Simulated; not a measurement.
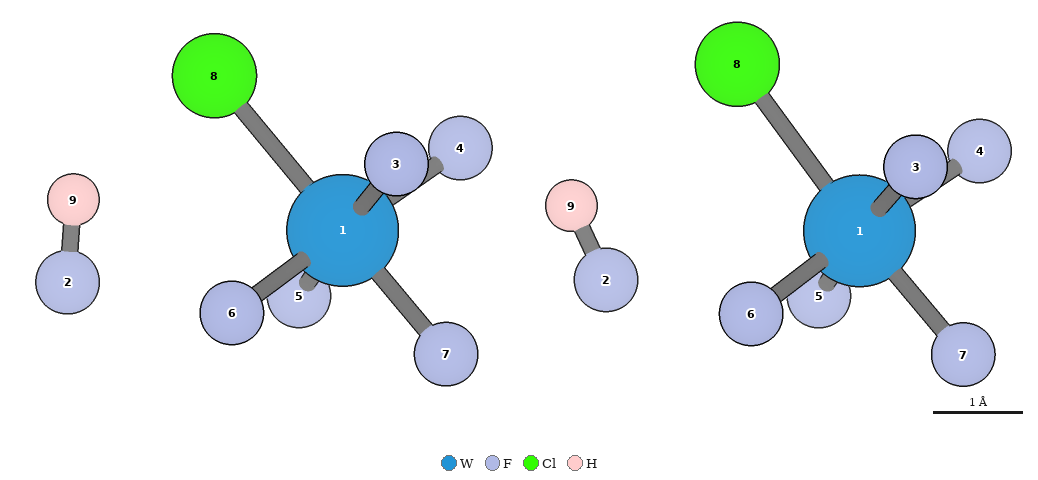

Two geometries of WHClF$_{6}$, drawn at one scale. One is the start of a relaxation, the other its converged end. A ball-and-stick model, seen from a free direction.

These are results of an electronic-structure code, RKS LDA/def2-SVP, not measurements. Set-up: no spin polarisation; force threshold 0.03 eV/Å; at most 50 steps.

**Which of the two is the end point?**

The left one is the relaxed one. The run was meant to prepare an end point of a later path (reaction) calculation, from a guessed geometry; whether the relaxed structure still is that end point isn't judged here. H9 moves most after the best rigid fit: 0.26 Å. By element the largest moves are H 0.26 Å, F 0.24 Å, Cl 0.14 Å, W 0.03 Å. Among the contacts that change: W1–F2 3.056 → 3.315 Å, W1–Cl8 2.355 → 2.295 Å, F2–H9 0.931 → 0.941 Å. Bond angles that change, for instance: F7–W1–Cl8 176.2° → 179.7°, F6–W1–Cl8 94.6° → 91.4°, F5–W1–Cl8 94.2° → 91.3°. Over 5 geometry steps the energy falls by 0.088 eV. The largest force component goes from 0.63 to 0.016 eV/Å.

Limits of the set-up: the start holds two separate molecules, 2.5 Å apart at their closest, whose relative position is a soft coordinate and is computed without a dispersion correction.

A run of the LDA/def2-SVP relaxation behind this (9 atoms in its input) took 9.7 s on 4 threads of Arm Neoverse V1, with a peak memory of 0.2 GiB. The command was `dft run input.yaml --threads 4 --pin off --max-ram 5120MiB --backend cpu --events-out ev --progress --plain --runs-dir out`. The host was shared with other jobs. The program was a development build.
